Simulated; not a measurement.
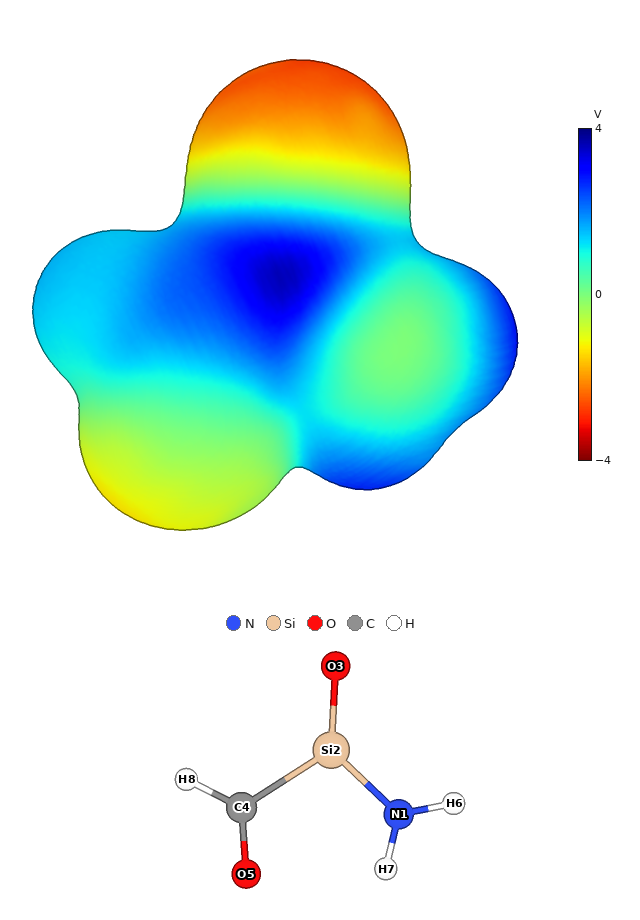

The picture shows: CH3NO2Si (SMILES N[Si](=O)C=O). The molecular electrostatic potential painted on the density surface at 0.004 e/bohr³, seen across its widest extent; the colour scale runs from red (negative) to blue (positive). The bare structure is drawn below in the same view.

Computed with an electronic-structure code, RKS BHLYP-D4/def2-SVP.

```json
{"atom": "N", "x (Å)": "-0.7453", "y (Å)": "0.8813", "z (Å)": "0.8079"}
{"atom": "Si", "x (Å)": "-0.2599", "y (Å)": "-0.6682", "z (Å)": "0.4214"}
{"atom": "O", "x (Å)": "-0.6136", "y (Å)": "-1.9970", "z (Å)": "1.0551"}
{"atom": "C", "x (Å)": "0.9065", "y (Å)": "-0.4147", "z (Å)": "-1.0766"}
{"atom": "O", "x (Å)": "1.0986", "y (Å)": "0.6977", "z (Å)": "-1.4777"}
{"atom": "H", "x (Å)": "-1.3708", "y (Å)": "1.1205", "z (Å)": "1.5579"}
{"atom": "H", "x (Å)": "-0.4086", "y (Å)": "1.6666", "z (Å)": "0.2734"}
{"atom": "H", "x (Å)": "1.3930", "y (Å)": "-1.2862", "z (Å)": "-1.5614"}
```

Which sites attract a positive test charge, and which a negative one?

A positive charge is drawn to the negative regions and a negative charge to the positive ones. The most negative region (about −2.8 V) lies over O3, the most positive (about +3.5 V) over Si2. O3 is a likely acceptor of a hydrogen bond.

Cost: the BHLYP-D4/def2-SVP relaxation behind this (8 atoms in its input) took 32 s of wall time on one thread of Arm Neoverse V1, with a peak memory of 0.17 GiB. Launch command: `dft run input.yaml --threads 1 --pin off --max-ram 2048MiB --backend cpu --events-out ev --progress --plain --runs-dir out`. The host was shared with other jobs. The program was a development build.
